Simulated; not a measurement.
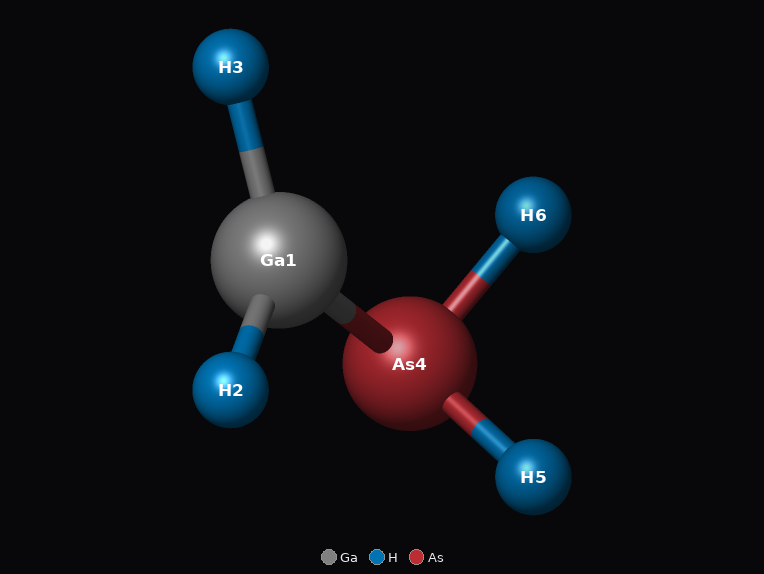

Atoms carry their numbers in the input. Computed geometry: PBE0-D4/def2-TZVP optimisation.

Q: What is the geometry at As4?

A: As4 has 3 neighbours (Ga1 at 2.41, H5 at 1.52, H6 at 1.52 Å); the arrangement is trigonal pyramidal.

Q: What is the geometry at Ga1?

A: Ga1 has 3 neighbours (H2 at 1.57, H3 at 1.57, As4 at 2.41 Å); the arrangement is trigonal planar.

A run of the PBE0-D4/def2-TZVP relaxation behind this (6 atoms in its input) took 7.5 s of wall time on 8 threads of Arm Neoverse V2. The host was shared, and the program was a development build.
